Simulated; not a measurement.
# InAs wire along [111], 38 atoms a period, H-terminated: bands along the axis

Aim: is the InAs wire along [111], 38 atoms a period, H-terminated a metal or a semiconductor?

Calculated with an electronic-structure code; DFT PBE, plane waves, PAW; relaxation of a wire's period; PAW set soft_1, in the first sound run; inputs show where later runs differ.

### Step 1. The starting structure

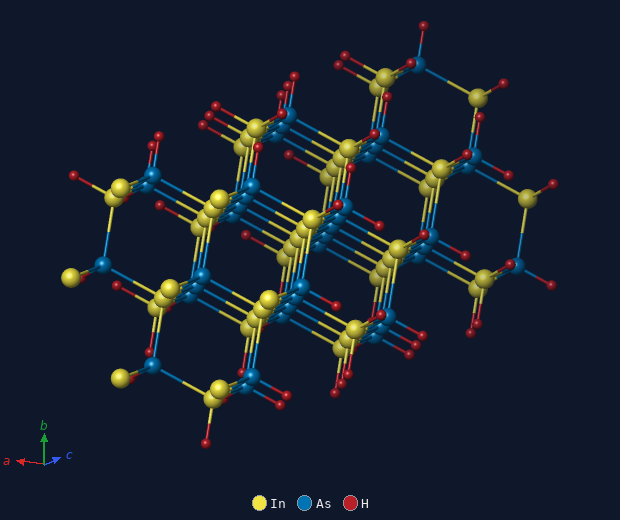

Start, viewed at a slant to the c axis; indium yellow, arsenic blue, hydrogen red. 1×1×2 cells are drawn. Some periodic images of atoms are drawn too.

The cell holds 68 atoms: 19 In, 19 As and 30 H. Its edges and angles: a = 18.461 Å, b = 20.048 Å, c = 10.721 Å, α = 90.0°, β = 90.0°, γ = 90.0°. Vacuum lies along a and b. The structure's axis is c.

### Step 2. Relaxation of atoms and period

Band widths follow the bond lengths, so the wire is relaxed first. The atoms and the third cell vector are free; the box across stays fixed as vacuum. A Fermi-Dirac smearing is set since the result may be a metal. The pressure printed is a third of the stress's trace over the whole box, vacuum included; only the stress along the axis is relaxed.

input.yaml

```yaml
crystal:
  lattice:
    - [18.461, 0.0, 0.0]
    - [0.0, 20.048, 0.0]
    - [0.0, 0.0, 10.7213944989]
  atoms:
    - { symbol: In, position: [0.381445176, 0.316327242, 0.0] }
    - { symbol: In, position: [0.49999214, 0.50540273, 0.0] }
    - { symbol: In, position: [0.618539103, 0.316327242, 0.0] }
    - { symbol: In, position: [0.737086066, 0.50540273, 0.0] }
    - { symbol: As, position: [0.262898213, 0.50540273, 0.25] }
    - { symbol: As, position: [0.381445176, 0.316327242, 0.25] }
    - { symbol: As, position: [0.381445176, 0.694478218, 0.25] }
    - { symbol: As, position: [0.49999214, 0.50540273, 0.25] }
    - { symbol: As, position: [0.618539103, 0.316327242, 0.25] }
    - { symbol: As, position: [0.618539103, 0.694478218, 0.25] }
    - { symbol: As, position: [0.737086066, 0.50540273, 0.25] }
    - { symbol: H, position: [0.184172038, 0.673307606, 0.277992274] }
    - { symbol: H, position: [0.49999214, 0.169592977, 0.277992274] }
    - { symbol: H, position: [0.815812241, 0.673307606, 0.277992274] }
    - { symbol: H, position: [0.194344522, 0.468956351, 0.298190249] }
    - { symbol: H, position: [0.312891485, 0.279880863, 0.298190249] }
    - { symbol: H, position: [0.381445176, 0.767370976, 0.298190249] }
    - { symbol: H, position: [0.618539103, 0.767370976, 0.298190249] }
    - { symbol: H, position: [0.687092794, 0.279880863, 0.298190249] }
    - { symbol: H, position: [0.805639758, 0.468956351, 0.298190249] }
    - { symbol: In, position: [0.262898213, 0.631453055, 0.333333333] }
    - { symbol: In, position: [0.381445176, 0.442377567, 0.333333333] }
    - { symbol: In, position: [0.49999214, 0.631453055, 0.333333333] }
    - { symbol: In, position: [0.49999214, 0.25330208, 0.333333333] }
    - { symbol: In, position: [0.618539103, 0.442377567, 0.333333333] }
    - { symbol: In, position: [0.737086066, 0.631453055, 0.333333333] }
    - { symbol: As, position: [0.262898213, 0.631453055, 0.583333333] }
    - { symbol: As, position: [0.381445176, 0.442377567, 0.583333333] }
    - { symbol: As, position: [0.49999214, 0.631453055, 0.583333333] }
    - { symbol: As, position: [0.49999214, 0.25330208, 0.583333333] }
    - { symbol: As, position: [0.618539103, 0.442377567, 0.583333333] }
    - { symbol: As, position: [0.737086066, 0.631453055, 0.583333333] }
    - { symbol: H, position: [0.184172038, 0.421206956, 0.611325607] }
    - { symbol: H, position: [0.262898213, 0.295643302, 0.611325607] }
    - { symbol: H, position: [0.421265965, 0.799357932, 0.611325607] }
    - { symbol: H, position: [0.578718314, 0.799357932, 0.611325607] }
    - { symbol: H, position: [0.737086066, 0.295643302, 0.611325607] }
    - { symbol: H, position: [0.815812241, 0.421206956, 0.611325607] }
    - { symbol: H, position: [0.194344522, 0.595006676, 0.631523582] }
    - { symbol: H, position: [0.262898213, 0.704345813, 0.631523582] }
    - { symbol: H, position: [0.431438448, 0.216855701, 0.631523582] }
    - { symbol: H, position: [0.568545831, 0.216855701, 0.631523582] }
    - { symbol: H, position: [0.737086066, 0.704345813, 0.631523582] }
    - { symbol: H, position: [0.805639758, 0.595006676, 0.631523582] }
    - { symbol: In, position: [0.262898213, 0.379352405, 0.666666667] }
    - { symbol: In, position: [0.381445176, 0.568427893, 0.666666667] }
    - { symbol: In, position: [0.49999214, 0.379352405, 0.666666667] }
    - { symbol: In, position: [0.49999214, 0.75750338, 0.666666667] }
    - { symbol: In, position: [0.618539103, 0.568427893, 0.666666667] }
    - { symbol: In, position: [0.737086066, 0.379352405, 0.666666667] }
    - { symbol: As, position: [0.262898213, 0.379352405, 0.916666667] }
    - { symbol: As, position: [0.381445176, 0.568427893, 0.916666667] }
    - { symbol: As, position: [0.49999214, 0.379352405, 0.916666667] }
    - { symbol: As, position: [0.49999214, 0.75750338, 0.916666667] }
    - { symbol: As, position: [0.618539103, 0.568427893, 0.916666667] }
    - { symbol: As, position: [0.737086066, 0.379352405, 0.916666667] }
    - { symbol: H, position: [0.184172038, 0.547257281, 0.94465894] }
    - { symbol: H, position: [0.302719002, 0.736332769, 0.94465894] }
    - { symbol: H, position: [0.381445176, 0.232618139, 0.94465894] }
    - { symbol: H, position: [0.618539103, 0.232618139, 0.94465894] }
    - { symbol: H, position: [0.697265278, 0.736332769, 0.94465894] }
    - { symbol: H, position: [0.815812241, 0.547257281, 0.94465894] }
    - { symbol: H, position: [0.194344522, 0.342906026, 0.964856915] }
    - { symbol: H, position: [0.49999214, 0.830396138, 0.964856915] }
    - { symbol: H, position: [0.805639758, 0.342906026, 0.964856915] }
    - { symbol: In, position: [0.262898213, 0.50540273, 0.0] }
    - { symbol: In, position: [0.381445176, 0.694478218, 0.0] }
    - { symbol: In, position: [0.618539103, 0.694478218, 0.0] }
kpoints:
  mp_grid: { grid: [1, 1, 8] }
scf:
  occupations: { method: fermi_dirac, width: 0.05 }
hamiltonian:
  xc: pbe
  pseudopotentials: { kind: paw, paw: { folder: soft_1 } }
relax:
  cell: { fix: [a, b, alpha, beta, gamma] }
  max_steps: 45
  f_tol: 0.03
```

Command:

```sh
$ dft run input.yaml --threads 4 --pin off --max-ram 16384MiB --backend cpu --events-out ev --progress --plain --runs-dir out
```

Numbers of over 12 decimals in the logs are rounded to 6 here.

The program printed:

```text
Engine: dft, aarch64-unknown-linux-gnu
Pseudopotentials: kind: paw
Pseudopotential: In, paw, valence charge 13, recommended cutoff 420 eV (normal), soft_1/In.paw
Pseudopotential: As, paw, valence charge 15, recommended cutoff 420 eV (normal), soft_1/As.paw
Pseudopotential: H, paw, valence charge 1, recommended cutoff 420 eV (normal), soft_1/H.paw
Functional definition: PBE
  parameter kappa = 0.804
  parameter beta = 0.066725
  exchange = pbe_x(kappa = kappa, mu = beta*pi^2/3)
  correlation = pbe_c(beta = beta)
Crystal: 68 atoms, lattice volume = 3968.054 Å³
Basis set: ecut = 420 eV, 77509 PW (Γ), exchange–correlation on 250×270×144 points (8 copies of the dense FFT grid, shifted against one another)
Bands: 349, of which v1, the nominal top of the filled ones, is band 281 counted from 1 (280 counted from 0)
Symmetry: 2 space group operations
Space group: Pm (ITA 6), of the structure as read, at distance tolerance 1.6e-4 Å
k-points: 5 of 8 (time reversal used)
Non-local potential: In, projectors of the file, l = 0: 2, l = 1: 2, l = 2: 2, l = 3: 1
Non-local potential: As, projectors of the file, l = 0: 2, l = 1: 2, l = 2: 3, l = 3: 1
Non-local potential: H, projectors of the file, l = 0: 2, l = 1: 1
PAW form: soft (Blöchl's): semilocal exchange-correlation on the pseudo side does not see the compensation charge
PAW one-centre angular grid: In, 590 points (default); XC on 64 Gauss nodes
PAW one-centre angular grid: As, 590 points (default); XC on 64 Gauss nodes
PAW one-centre angular grid: H, 110 points (default); XC on 64 Gauss nodes
Initial density: superposition of atomic densities (neutral atoms: chi_scale 0, normalization atom)
Initial wavefunctions: pseudopotential atomic-orbital guess
Functional: x = pbe(κ = 0.804, μ = 0.219515), c = pbe(β = 0.066725)
SCF iter   1: F=—  HF=-199109.427562 eV  |F-HF|=—  |Δ(HF+E_count)|=         —  Δρ=2.80e-2  dr2=3.80e1  ethr=3.10e-3  ⟨swp⟩=6.4  Hψ=5884  notcnv=0  defer=172
preconditioner: auto → Resta (q_TF=auto, 1.970 Å⁻¹)  ε∞=1.8  [insulator: Δε(μ)=1.675 eV  Ē_g=13.055 eV  σ=0.050 eV  W_gap=1.00  n_scr=512 (ndim 8)  ℏωp=11.4 eV  f_vac=0.588  D(μ)=0.00/eV (n_scr^D=0)  ε∞_Penn≈1.8  vacuum switching on, ρ_ref=1.2e-2 e/Å³]
SCF iter   2: F=—  HF=-199099.272952 eV  |F-HF|=—  |Δ(HF+E_count)|=    1.02e1  Δρ=1.12e-2  dr2=5.71e0  ethr=3.10e-3  ⟨swp⟩=3.0  Hψ=2602  notcnv=0  defer=309
SCF iter   3: F=—  HF=-199098.361322 eV  |F-HF|=—  |Δ(HF+E_count)|=   9.12e-1  Δρ=4.21e-3  dr2=2.00e0  ethr=1.02e-3  ⟨swp⟩=4.4  Hψ=1885  notcnv=0  defer=309
SCF iter   4: F=—  HF=-199098.064835 eV  |F-HF|=—  |Δ(HF+E_count)|=   2.96e-1  Δρ=1.53e-3  dr2=2.72e-1  ethr=3.55e-4  ⟨swp⟩=4.0  Hψ=2113  notcnv=0  defer=309
SCF iter   5: F=—  HF=-199098.036684 eV  |F-HF|=—  |Δ(HF+E_count)|=   2.82e-2  Δρ=5.70e-4  dr2=1.16e-2  ethr=4.84e-5  ⟨swp⟩=3.4  Hψ=2680  notcnv=0  defer=309
SCF iter   6: F=—  HF=-199098.041656 eV  |F-HF|=—  |Δ(HF+E_count)|=   4.97e-3  Δρ=2.07e-4  dr2=2.17e-3  ethr=2.07e-6  ⟨swp⟩=2.0  Hψ=2616  notcnv=0  defer=309
SCF iter   7: F=—  HF=-199098.042703 eV  |F-HF|=—  |Δ(HF+E_count)|=   1.05e-3  Δρ=7.42e-5  dr2=5.09e-4  ethr=3.86e-7  ⟨swp⟩=2.0  Hψ=2171  notcnv=0  defer=309
SCF iter   8: F=—  HF=-199098.042858 eV  |F-HF|=—  |Δ(HF+E_count)|=   1.56e-4  Δρ=2.27e-5  dr2=2.50e-5  ethr=9.06e-8  ⟨swp⟩=2.0  Hψ=2616  notcnv=0  defer=309
SCF iter   9: F=—  HF=-199098.042858 eV  |F-HF|=—  |Δ(HF+E_count)|=   6.26e-7  Δρ=7.47e-6  dr2=3.25e-6  ethr=4.44e-9  ⟨swp⟩=2.0  Hψ=2925  notcnv=0  defer=309
SCF iter  10: F=—  HF=-199098.042861 eV  |F-HF|=—  |Δ(HF+E_count)|=   3.84e-6  Δρ=3.14e-6  dr2=1.27e-6  ethr=5.79e-10  ⟨swp⟩=2.0  Hψ=2616  notcnv=0  defer=309
SCF iter  11: F=—  HF=-199098.042862 eV  |F-HF|=—  |Δ(HF+E_count)|=   2.65e-7  Δρ=1.51e-6  dr2=2.68e-7  ethr=2.26e-10  ⟨swp⟩=3.0  Hψ=2430  notcnv=0  defer=309
SCF iter  12: F=-199098.042862 eV  HF=-199098.042862 eV  |F-HF|=9.92e-9  |Δ(HF+E_count)|=   4.94e-8  Δρ=5.73e-7  dr2=1.76e-8  ethr=1.78e-11  ⟨swp⟩=4.0  Hψ=4817  notcnv=0
SCF 1 converged in 12 iterations: F = -199098.042862 eV  dr2 = 1.76e-8
  greatest PAW one-centre occupation: 0.999 electrons in one spin orbital (limit 2), on the As atom at site 31 (counted from 0), in its partial waves of l = 2
relax step   1: F+E_penalty+E_count = -199098.04286174 eV  Δ(F+E_penalty+E_count) = +0.000e0 eV  max|allowed force component| = 9.269e-1 eV/Å  Δτ_max = 0.0000 Å  P = -0.319 GPa  Ω = 3968.054 Å³  fix = [a, b, alpha, beta, gamma]  reactions: a -0.499, b -0.500 GPa; alpha -0.000 GPa/rad  (12 SCF iters, dr2 threshold 1.00e-7 eV, accepted)
Crystal: 68 atoms, lattice volume = 3967.837 Å³
Initial density: handed on by an earlier stage of this run
Initial wavefunctions: those handed on with the density
iter 1 solved again at ethr=3.68e-4 eV; its pass at ethr=3.10e-3 eV (dr2=2.07e0 eV) is discarded
SCF iter   1: F=—  HF=-199100.216377 eV  |F-HF|=—  |Δ(HF+E_count)|=         —  Δρ=7.21e-3  dr2=2.06e0  ethr=3.68e-4  ⟨swp⟩=5.2  Hψ=8127  notcnv=0
preconditioner: auto → Resta (q_TF=auto, 1.970 Å⁻¹)  ε∞=1.7  [insulator: Δε(μ)=1.627 eV  Ē_g=13.256 eV  σ=0.050 eV  W_gap=1.00  n_scr=512 (ndim 8)  ℏωp=11.4 eV  f_vac=0.624  D(μ)=0.00/eV (n_scr^D=0)  ε∞_Penn≈1.7  vacuum switching on, ρ_ref=1.3e-2 e/Å³]
SCF iter   2: F=—  HF=-199099.818684 eV  |F-HF|=—  |Δ(HF+E_count)|=   3.98e-1  Δρ=3.69e-3  dr2=4.61e-1  ethr=3.67e-4  ⟨swp⟩=6.0  Hψ=3317  notcnv=0  defer=61
SCF iter   3: F=—  HF=-199099.777323 eV  |F-HF|=—  |Δ(HF+E_count)|=   4.14e-2  Δρ=1.68e-3  dr2=1.76e-1  ethr=8.20e-5  ⟨swp⟩=3.2  Hψ=2310  notcnv=0  defer=299
SCF iter   4: F=—  HF=-199099.755843 eV  |F-HF|=—  |Δ(HF+E_count)|=   2.15e-2  Δρ=3.80e-4  dr2=7.91e-3  ethr=3.12e-5  ⟨swp⟩=2.8  Hψ=1910  notcnv=0  defer=296
SCF iter   5: F=—  HF=-199099.755997 eV  |F-HF|=—  |Δ(HF+E_count)|=   1.54e-4  Δρ=1.23e-4  dr2=1.21e-3  ethr=1.41e-6  ⟨swp⟩=2.0  Hψ=2854  notcnv=0  defer=296
SCF iter   6: F=—  HF=-199099.755903 eV  |F-HF|=—  |Δ(HF+E_count)|=   9.42e-5  Δρ=4.75e-5  dr2=1.42e-4  ethr=2.16e-7  ⟨swp⟩=2.2  Hψ=2249  notcnv=0  defer=296
SCF iter   7: F=—  HF=-199099.755917 eV  |F-HF|=—  |Δ(HF+E_count)|=   1.37e-5  Δρ=1.71e-5  dr2=1.19e-5  ethr=2.52e-8  ⟨swp⟩=2.0  Hψ=2404  notcnv=0  defer=296
SCF iter   8: F=-199099.755921 eV  HF=-199099.755921 eV  |F-HF|=1.14e-7  |Δ(HF+E_count)|=   4.86e-6  Δρ=4.73e-6  dr2=1.37e-6  ethr=1.21e-9  ⟨swp⟩=4.0  Hψ=4940  notcnv=0
SCF 2 converged in 8 iterations: F = -199099.755921 eV  dr2 = 1.37e-6
  greatest PAW one-centre occupation: 0.999 electrons in one spin orbital (limit 2), on the As atom at site 29 (counted from 0), in its partial waves of l = 2
[...]
--- Forces (eV/Å), atoms counted from 1 ---
  atom   1  In    -0.00121739    -0.00706039    -0.00039836
  atom   2  In     0.00000000     0.00032932     0.02057042
  atom   3  In     0.00121739    -0.00706039    -0.00039836
  atom   4  In     0.00681906     0.00295727    -0.00041740
  atom   5  As     0.00268580    -0.00483196    -0.00468660
  atom   6  As    -0.00275190     0.00447161    -0.00486554
  atom   7  As     0.00537529     0.00002068    -0.00468618
  atom   8  As     0.00000000    -0.00033399     0.00649270
  atom   9  As     0.00275190     0.00447161    -0.00486554
  atom  10  As    -0.00537529     0.00002068    -0.00468618
  atom  11  As    -0.00268580    -0.00483196    -0.00468660
  atom  12  H     -0.00513431     0.00289266     0.01026687
  atom  13  H      0.00000000    -0.00658928     0.01022373
  atom  14  H      0.00513431     0.00289266     0.01026687
  atom  15  H      0.00133327     0.00112936    -0.00340017
  atom  16  H      0.00165814     0.00045819    -0.00343509
  atom  17  H     -0.00028062    -0.00178102    -0.00344180
  atom  18  H      0.00028062    -0.00178102    -0.00344180
  atom  19  H     -0.00165814     0.00045819    -0.00343509
  atom  20  H     -0.00133327     0.00112936    -0.00340017
  atom  21  In    -0.00037360     0.00045454    -0.00339177
  atom  22  In    -0.01374893    -0.00766256    -0.00662403
  atom  23  In     0.00000000     0.01622333    -0.00644473
  atom  24  In     0.00000000     0.00077304    -0.00349085
  atom  25  In     0.01374893    -0.00766256    -0.00662403
  atom  26  In     0.00037360     0.00045454    -0.00339177
  atom  27  As     0.00471663    -0.00264314     0.00284542
  atom  28  As     0.00039108    -0.00008028     0.00764461
  atom  29  As     0.00000000    -0.00048207     0.00798402
  atom  30  As     0.00000000     0.00554164     0.00236086
  atom  31  As    -0.00039108    -0.00008028     0.00764461
  atom  32  As    -0.00471663    -0.00264314     0.00284542
  atom  33  H      0.00563840    -0.01021213    -0.00875720
  atom  34  H     -0.00582037     0.00992440    -0.00873991
  atom  35  H      0.01188883    -0.00007391    -0.00876623
  atom  36  H     -0.01188883    -0.00007391    -0.00876623
  atom  37  H      0.00582037     0.00992440    -0.00873991
  atom  38  H     -0.00563840    -0.01021213    -0.00875720
  atom  39  H      0.00189889    -0.00061616    -0.00469071
  atom  40  H      0.00149425    -0.00134141    -0.00465167
[...]
atom  57  H     -0.00695409    -0.00224112     0.00758938
  atom  58  H     -0.00181252     0.00708657     0.00750172
  atom  59  H     -0.00528137    -0.00530359     0.00754969
  atom  60  H      0.00528137    -0.00530359     0.00754969
  atom  61  H      0.00181252     0.00708657     0.00750172
  atom  62  H      0.00695409    -0.00224112     0.00758938
  atom  63  H      0.00727581     0.00415656     0.00894847
  atom  64  H      0.00000000    -0.00859202     0.00895768
  atom  65  H     -0.00727581     0.00415656     0.00894847
  atom  66  In    -0.00681906     0.00295727    -0.00041740
  atom  67  In    -0.00569913     0.00499079    -0.00042694
  atom  68  In     0.00569913     0.00499079    -0.00042694
  max |Σ_I F_I| component: 2.67e-7 eV/Å
--- Stress (GPa, compression-positive) ---
        0.012125      -0.000000       0.000000
       -0.000000       0.010479       0.000130
        0.000000       0.000130       0.000570
  P = ⅓ Tr σ = 0.0077 GPa (0.077 kbar)
--- Relaxed structure (5 steps of the walk, 4 accepted, 1 SCFs on fresh bases) ---
  F+E_penalty+E_count = -199100.01877766 eV   max|allowed force component| = 2.057e-2 eV/Å   (the final SCF, on the basis selected at the relaxed cell)
  cell:  # Å, volume = 3974.0295 Å³
    - [18.461, 0.0, 0.0]
    - [0.0, 20.048, 0]
    - [0.0, 0, 10.737540]
  atoms:
    - { symbol: In, position: [0.381231, 0.311639, -0.00525818] }
    - { symbol: In, position: [0.5, 0.505412, 0.00285503] }
    - { symbol: In, position: [0.618769, 0.311639, -0.00525818] }
    - { symbol: In, position: [0.741607, 0.507579, -0.00526493] }
    - { symbol: As, position: [0.271753, 0.509764, 0.245758] }
    - { symbol: As, position: [0.389960, 0.321210, 0.245764] }
    - { symbol: As, position: [0.381783, 0.685262, 0.245759] }
    - { symbol: As, position: [0.5, 0.505410, 0.253537] }
    - { symbol: As, position: [0.610040, 0.321210, 0.245764] }
    - { symbol: As, position: [0.618217, 0.685262, 0.245759] }
    - { symbol: As, position: [0.728247, 0.509764, 0.245758] }
    - { symbol: H, position: [0.177171, 0.677018, 0.280136] }
    - { symbol: H, position: [0.5, 0.162170, 0.280042] }
    - { symbol: H, position: [0.822829, 0.677018, 0.280136] }
    - { symbol: H, position: [0.204607, 0.474520, 0.295985] }
    - { symbol: H, position: [0.323252, 0.285268, 0.295994] }
    - { symbol: H, position: [0.381350, 0.756429, 0.295984] }
    - { symbol: H, position: [0.618650, 0.756429, 0.295984] }
    - { symbol: H, position: [0.676748, 0.285268, 0.295994] }
    - { symbol: H, position: [0.795393, 0.474520, 0.295985] }
    - { symbol: In, position: [0.255419, 0.635455, 0.324139] }
    - { symbol: In, position: [0.384396, 0.443958, 0.346163] }
    - { symbol: In, position: [0.5, 0.628340, 0.346150] }
    - { symbol: In, position: [0.5, 0.245356, 0.324135] }
    - { symbol: In, position: [0.615604, 0.443958, 0.346163] }
    - { symbol: In, position: [0.744581, 0.635455, 0.324139] }
    - { symbol: As, position: [0.271757, 0.626737, 0.574511] }
    - { symbol: As, position: [0.378112, 0.440601, 0.592895] }
    - { symbol: As, position: [0.5, 0.635017, 0.592886] }
    - { symbol: As, position: [0.5, 0.262707, 0.574498] }
    - { symbol: As, position: [0.621888, 0.440601, 0.592895] }
    - { symbol: As, position: [0.728243, 0.626737, 0.574511] }
    - { symbol: H, position: [0.183342, 0.426940, 0.615626] }
    - { symbol: H, position: [0.267893, 0.292070, 0.615676] }
    - { symbol: H, position: [0.415427, 0.797155, 0.615675] }
    - { symbol: H, position: [0.584573, 0.797155, 0.615675] }
    - { symbol: H, position: [0.732107, 0.292070, 0.615676] }
    - { symbol: H, position: [0.816658, 0.426940, 0.615626] }
    - { symbol: H, position: [0.202756, 0.598029, 0.630115] }
    - { symbol: H, position: [0.264241, 0.696112, 0.630131] }
    - { symbol: H, position: [0.438505, 0.222013, 0.630061] }
    - { symbol: H, position: [0.561495, 0.222013, 0.630061] }
    - { symbol: H, position: [0.735759, 0.696112, 0.630131] }
    - { symbol: H, position: [0.797244, 0.598029, 0.630115] }
    - { symbol: In, position: [0.254147, 0.374680, 0.659077] }
    - { symbol: In, position: [0.388257, 0.564822, 0.678160] }
    - { symbol: In, position: [0.5, 0.386587, 0.678151] }
    - { symbol: In, position: [0.5, 0.766856, 0.659102] }
    - { symbol: In, position: [0.611743, 0.564822, 0.678160] }
    - { symbol: In, position: [0.745853, 0.374680, 0.659077] }
    - { symbol: As, position: [0.271378, 0.383852, 0.909501] }
    - { symbol: As, position: [0.381059, 0.568650, 0.925176] }
    - { symbol: As, position: [0.5, 0.378926, 0.925170] }
    - { symbol: As, position: [0.5, 0.748526, 0.909516] }
    - { symbol: As, position: [0.618941, 0.568650, 0.925176] }
    - { symbol: As, position: [0.728622, 0.383852, 0.909501] }
    - { symbol: H, position: [0.180404, 0.549465, 0.947603] }
    - { symbol: H, position: [0.298724, 0.738200, 0.947604] }
    - { symbol: H, position: [0.381673, 0.228479, 0.947669] }
    - { symbol: H, position: [0.618327, 0.228479, 0.947669] }
    - { symbol: H, position: [0.701276, 0.738200, 0.947604] }
    - { symbol: H, position: [0.819596, 0.549465, 0.947603] }
    - { symbol: H, position: [0.204956, 0.348529, 0.962636] }
    - { symbol: H, position: [0.5, 0.819151, 0.962660] }
    - { symbol: H, position: [0.795044, 0.348529, 0.962636] }
    - { symbol: In, position: [0.258393, 0.507579, -0.00526493] }
    - { symbol: In, position: [0.377162, 0.697026, -0.0052559] }
    - { symbol: In, position: [0.622838, 0.697026, -0.0052559] }
[key lines of the parts left out:]
SCF converged after 5 iterations
Free energy (F): -199100.018778 eV
Fermi energy:    -1.032052 eV
```

The job ended after 31 min (4 threads of Arm Neoverse V1, shared host; peak memory 11 GiB).

[end of part 1 of 2]

[Logs are printed without paths, hosts, clocks, repeated set-up lines and the standing remarks that a program may print on its own settings, such as how far it seeks lower states.]

[Hosts, paths, dates, database ids (printed as entryN), source tags and the programs' standing remarks are cut or masked in the printed files.]
